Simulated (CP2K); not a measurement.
# C2H6BFSi (SMILES B[Si@@H]1C[C@H]1F) at PM6

What is the vertical singlet–triplet gap of C2H6BFSi at PM6? 

The results are computed with CP2K 2026.2.

5 further runs of the same task are left out: 1 that didn't finish, 4 set aside as unsound or not needed.

### Step 1. The molecule

C2H6BFSi: 11 atoms, total charge 0, spin state singlet. SMILES: `B[Si@@H]1C[C@H]1F`. The coordinates come from a GFN2-xTB relaxation.

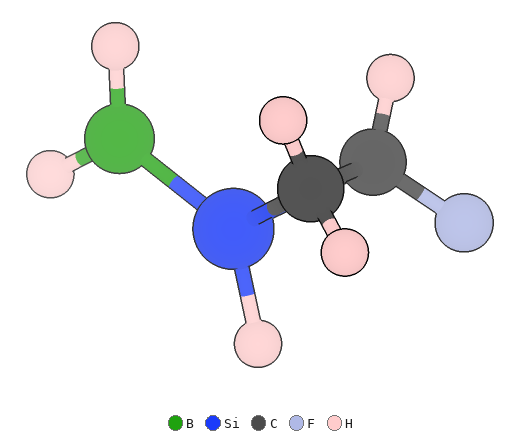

The structure, seen from a chosen angle (boron green, silicon blue, carbon dark grey, fluorine light blue, hydrogen pink).

### Step 2. Energy and gradient at PM6

Input file molecule.xyz:

```xyz
11

B     -0.977440    -1.666480    -0.921230
Si     0.430020    -0.722600    -0.058910
C      0.009100     0.738180     1.124920
C      0.458450     1.213680    -0.211980
F      1.679980     1.828670    -0.254100
H     -2.024810    -1.176860    -1.106400
H     -0.824350    -2.768400    -1.286020
H      1.815230    -1.094550     0.240450
H      0.686580     0.947550     1.938760
H     -1.020860     0.939510     1.376780
H     -0.231910     1.761300    -0.842280
```

Input file run.inp:

```
&GLOBAL
  PROJECT run
  RUN_TYPE ENERGY_FORCE
  PRINT_LEVEL MEDIUM
&END
&FORCE_EVAL
  METHOD QUICKSTEP
  &DFT
    CHARGE 0
    MULTIPLICITY 1
    ! Quickstep
    &QS
      METHOD PM6
      EPS_DEFAULT 1.0E-10
      &SE
        &COULOMB
          CUTOFF [angstrom] 50
          RC_RANGE [angstrom] 0
        &END
        &EXCHANGE
          CUTOFF [angstrom] 50
          RC_RANGE [angstrom] 0
        &END
      &END
    &END
    ! isolated system
    &POISSON
      PERIODIC NONE
      POISSON_SOLVER ANALYTIC
    &END
    &SCF
      SCF_GUESS ATOMIC
      EPS_SCF 1.0E-06
      MAX_SCF 50
      &OT ON
        MINIMIZER DIIS
        PRECONDITIONER FULL_ALL
      &END
      &OUTER_SCF
        EPS_SCF 1.0E-06
        MAX_SCF 10
      &END
    &END
    ! extra output
    &PRINT
      &MOMENTS
        PERIODIC F
        REFERENCE COM
        MAX_MOMENT 1
      &END
      &MO_CUBES
        NLUMO 5
        NHOMO -1
        WRITE_CUBE F
      &END
      &HIRSHFELD OFF
      &END
    &END
  &END
  ! atoms, cell and kinds
  &SUBSYS
    &CELL
      ABC [angstrom] 11.8 12.6 11.2
      PERIODIC NONE
    &END
    &TOPOLOGY
      COORD_FILE_NAME molecule.xyz
      COORD_FILE_FORMAT XYZ
      &CENTER_COORDINATES
      &END
    &END
  &END
  &PRINT
    &FORCES ON
    &END
  &END
&END
```

Command:

```console
$ OMP_NUM_THREADS=1 cp2k.psmp -i run.inp -o run.out
```

Standard output:

```text
CP2K| version string:                                       CP2K version 2026.2
[...]
 GLOBAL| Method name                                                        CP2K
[...]
 GLOBAL| Run type                                                   ENERGY_FORCE
[...]
                             - Atoms:                                         11
[...]
                             - Spherical basis functions:                     31
[...]
 Number of electrons:                                                         28
[...]
     1 OT DIIS     0.15E+00    0.0     0.27645391       -28.1942244167 -2.82E+01
[...]
     9 OT DIIS     0.15E+00    0.0     0.00000028       -33.8741540307 -1.84E-10
  *** SCF run converged in     9 steps ***
  Core-core repulsion energy [eV]:                           1787.80255374579224
  Core Hamiltonian energy [eV]:                             -1484.07311515460333
  Two-electron integral energy [eV]:                        -2450.98409347292954
  Electronic energy [eV]:                                   -2709.56516189106833
  Total energy [eV]:                                         -921.76260814527575
  Atomic reference energy [eV]:                               923.78845538245889
  Heat of formation [kcal/mol]:                                46.71715081457317
[...]
 SE_DIPOLE| Moment [Debye]          1.78996719       2.97972393       0.45527517
 SE_DIPOLE| Derivative [a.u.]       0.00000000       0.00000000       0.00000000
 *** WARNING in qs_scf_post_se.F:140 :: Printing of MO cube files not ***
 *** implemented for Semi-Empirical method.                           ***
 ENERGY| Total FORCE_EVAL ( QS ) energy [hartree]            -33.874154030697419
 FORCES| Atomic forces [hartree/bohr]
 FORCES|   Atom     x               y               z               |f|
 FORCES|      1 -1.86864304E-02 -1.91600206E-02 -1.31785839E-02   2.98322669E-02
 FORCES|      2  2.96713540E-02  5.23898203E-02  3.10066559E-02   6.77236682E-02
 FORCES|      3 -6.08461378E-03 -2.61293989E-02  5.28184249E-03   2.73434795E-02
 FORCES|      4  1.20198412E-02 -1.08739692E-02 -3.41979358E-02   3.78446641E-02
 FORCES|      5 -4.68751545E-03  2.29490922E-03  1.66391156E-03   5.47795683E-03
 FORCES|      6 -7.10397914E-03  5.45897143E-03 -6.94990382E-04   8.98609483E-03
 FORCES|      7  5.14743852E-04 -9.40551682E-03 -3.86573059E-03   1.01819733E-02
 FORCES|      8  2.78271698E-03 -1.41787701E-02 -3.11192487E-03   1.47805654E-02
 FORCES|      9  1.20293086E-03  2.71053122E-03  1.16781939E-02   1.20488271E-02
 FORCES|     10 -5.42212070E-03  6.39331341E-03  7.02715259E-03   1.09386801E-02
 FORCES|     11 -4.20692740E-03  1.05001301E-02 -1.60859085E-03   1.14253461E-02
 FORCES| Sum     3.33066907E-16  1.38777878E-16 -1.38777878E-16
 FORCES| Total atomic force                                       3.86590434E-16
[...]
```

Run time: 0.74 s. Hardware: 1 thread of Arm Neoverse V1, shared host.

### Step 3. The triplet

molecule.xyz is that of step 2.

Input file qs.inp:

```
&global
  project_name qs
  run_type ENERGY_FORCE
  print_level MEDIUM
&end global

&force_eval
  method QS
  &dft
    multiplicity 3
    uks T
    &qs
      method PM6
      eps_default 1.0E-10
      &se
        &coulomb
          cutoff [angstrom] 50
          rc_range [angstrom] 0
        &end coulomb
        &exchange
          cutoff [angstrom] 50
          rc_range [angstrom] 0
        &end exchange
      &end se
    &end qs
    &poisson
      periodic NONE
      poisson_solver ANALYTIC
    &end poisson
    &scf
      scf_guess ATOMIC
      eps_scf 1.0E-06
      max_scf 150
      added_mos 8
      &diagonalization
        algorithm STANDARD
      &end diagonalization
      &mixing
        method DIRECT_P_MIXING
        alpha 0.4
      &end mixing
    &end scf
    &print
      &moments
        periodic F
        reference COM
        max_moment 1
      &end moments
      &mo ON
        energies T
        occupation_numbers T
        ndigits 6
        &each
          qs_scf 0
        &end each
        add_last NUMERIC
      &end mo
      &hirshfeld OFF
      &end hirshfeld
    &end print
  &end dft
  &subsys
    &cell
      abc 11.8 12.6 11.2
      periodic NONE
    &end cell
    &topology
      coord_file_name molecule.xyz
      coord_file_format XYZ
      &center_coordinates
      &end center_coordinates
    &end topology
  &end subsys
  &print
    &forces ON
    &end forces
  &end print
&end force_eval
```

Command:

```console
$ OMP_NUM_THREADS=1 cp2k.psmp -i qs.inp -o qs.out
```

Standard output:

```text
CP2K| version string:                                       CP2K version 2026.2
[...]
 GLOBAL| Method name                                                        CP2K
[...]
 GLOBAL| Run type                                                   ENERGY_FORCE
[...]
                             - Atoms:                                         11
[...]
                             - Spherical basis functions:                     31
[...]
 Number of electrons:                                                         15
[...]
     1 P_Mix/Diag. 0.40E+00    0.0     0.41608253       -27.4737385696 -2.75E+01
[...]
    33 DIIS/Diag.  0.25E-06    0.0     0.00000069       -33.8237707613 -2.55E-12
  *** SCF run converged in    33 steps ***
  Core-core repulsion energy [eV]:                           1787.80255374579224
  Core Hamiltonian energy [eV]:                             -1480.79346286087866
  Two-electron integral energy [eV]:                        -2454.80140109333752
  Electronic energy [eV]:                                   -2708.19416340754697
  Total energy [eV]:                                         -920.39160966175518
  Atomic reference energy [eV]:                               923.78845538245889
  Heat of formation [kcal/mol]:                                78.33312942618819
[...]
 SE_DIPOLE| Moment [Debye]         -0.73274435      -2.10811656      -1.41289052
 SE_DIPOLE| Derivative [a.u.]       0.00000000       0.00000000       0.00000000
 ENERGY| Total FORCE_EVAL ( QS ) energy [hartree]            -33.823770761295847
 FORCES| Atomic forces [hartree/bohr]
 FORCES|   Atom     x               y               z               |f|
 FORCES|      1  6.31784552E-03  1.54733180E-04  1.92608744E-03   6.60673348E-03
 FORCES|      2 -1.15489128E-02 -4.54734235E-02  1.85271149E-04   4.69174163E-02
 FORCES|      3  1.66965455E-02  1.67147311E-02 -2.90223158E-02   3.74226093E-02
 FORCES|      4  9.60275416E-03  5.50286010E-02  3.08435261E-02   6.38097400E-02
 FORCES|      5 -1.33940231E-02 -1.19674141E-02 -1.50451766E-03   1.80244952E-02
 FORCES|      6 -6.00707712E-03  6.80561746E-03  6.65686793E-04   9.10189779E-03
 FORCES|      7  5.18403367E-03 -8.27162445E-03 -2.19505794E-03   1.00056112E-02
 FORCES|      8  4.73270848E-03 -6.21090343E-03 -1.85739802E-03   8.02644245E-03
 FORCES|      9  3.91119691E-03 -2.41714543E-03  1.23980399E-02   1.32231406E-02
 FORCES|     10 -9.81076251E-03 -3.33624732E-03  3.56121065E-03   1.09573641E-02
 FORCES|     11 -5.68430881E-03 -1.02692452E-03 -1.50005326E-02   1.60742626E-02
 FORCES| Sum     5.55111512E-17  1.58900670E-15  5.20417043E-16
 FORCES| Total atomic force                                       1.67297869E-15
[...]
```

Run time: 0.34 s. Hardware: 1 thread of Arm Neoverse V1, shared host.

### Step 4. Summary of results

At PM6:

```
                                          quantity          value
                             singlet: total energy   -33.87415 Eh
                            singlet: dipole moment         3.51 D
singlet: heat of formation at this unrelaxed shape  46.7 kcal/mol
                 singlet: largest force on an atom     3.482 eV/Å
                             triplet: total energy   -33.82377 Eh
                            triplet: dipole moment         2.64 D
       triplet: HOMO energy (highest over α and β)       -6.86 eV
        triplet: LUMO energy (lowest over α and β)       -2.94 eV
triplet: heat of formation at this unrelaxed shape  78.3 kcal/mol
                 triplet: largest force on an atom     3.281 eV/Å
  vertical energy of the triplet above the singlet       1.371 eV
```

What this shows: At this shape the triplet lies 1.37 eV (132 kJ/mol) above the singlet. The largest force (singlet) is 3.48 eV/Å: the shape isn't a stationary point for this species at this level.
